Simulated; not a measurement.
# Single-point calculation of GeSiH6O (charge +1)

The run: single-point calculation of GeSiH6O, charge +1, multiplicity 2. Method and program: HF/def2-SVP, UHF.

The geometry was optimised with PBE0/def2-SVP.

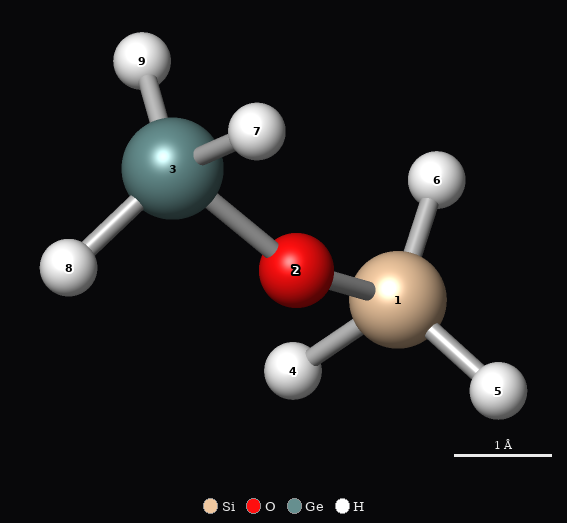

*The input geometry (ball-and-stick view, seen at a tilt; atoms are numbered from 1 in the order of the input). Sticks mark near contacts.*

Bond lengths as drawn: Ge–H 1.53 to 1.54 Å, Ge–O 1.88 Å, H–Si 1.48 to 1.53 Å and O–Si 1.69 Å.

### Key numbers

| quantity | value |
| --- | --- |
| outcome | converged |
| total energy | −2441.949446 hartree |
| basis functions | 94 |
| ⟨S²⟩ | 0.763 |
| SCF solution under orbital rotations | stable |
| hardware | 1 thread of Arm Neoverse V2, 24 GiB of memory available, shared host |
| wall time | 6.9 s |
| peak memory | 0.28 GiB |

### Input file
```yaml
crystal:
  periodic: [false, false, false]
  atoms:
    - {symbol: Si, position_ang: [-0.689366, 1.225115, -0.944648]}
    - {symbol: O, position_ang: [0.209416, -0.090681, -0.378413]}
    - {symbol: Ge, position_ang: [0.786515, -1.226941, 1.003963]}
    - {symbol: H, position_ang: [-1.913006, 0.336536, -1.201211]}
    - {symbol: H, position_ang: [-0.109018, 1.689787, -2.226832]}
    - {symbol: H, position_ang: [-0.958633, 2.212818, 0.127312]}
    - {symbol: H, position_ang: [2.260979, -0.790671, 0.976194]}
    - {symbol: H, position_ang: [0.516975, -2.601615, 0.397674]}
    - {symbol: H, position_ang: [-0.015562, -0.800548, 2.229061]}
basis:
  gaussian: {orbitals: def2-SVP}
total_charge: 1
magnetization: {spin_polarized: true, initial_magnetization: 1}
hamiltonian: {xc: hf}
```

Run as:
```bash
dft run in.yaml --threads 1 --pin off --max-ram 3480MiB --events-out events.jsonl --progress --plain --runs-dir runs
```

### Output
```
Functional definition: HF
  name "HF"
  exchange = exact_x
  correlation = 0
915 factors; integrals over basis functions are off by at most 1.4e-3 eV
mean field evaluation 1: about -66439.8739 eV, gradient 4.0e1 eV
mean field evaluation 2: about -66439.8951 eV, gradient 4.0e1 eV
mean field evaluation 4: about -66447.8198 eV, gradient 4.9e0 eV
mean field evaluation 8: about -66448.8160 eV, gradient 5.8e-1 eV
mean field evaluation 16: about -66448.8296 eV, gradient 4.2e-5 eV
mean field evaluation 32: about -66448.3218 eV, gradient 4.4e-1 eV
mean field evaluation 64: about -66448.8200 eV, gradient 1.6e-1 eV
mean field evaluation 96: about -66427.0881 eV, gradient 4.0e1 eV
mean field -66448.82957877 eV, -2441.9494463854 hartree, gradient 1.6e-5 eV, S^2 0.763286; 2 other end points of the search recorded, 0 dependent functions left out
reference -66448.82957877 eV, -2441.9494463854 hartree; 30, 29 occupied and 64, 65 virtual orbitals, 915 factors
Total energy: -66448.82957877 eV, -2441.9494463854 hartree
```
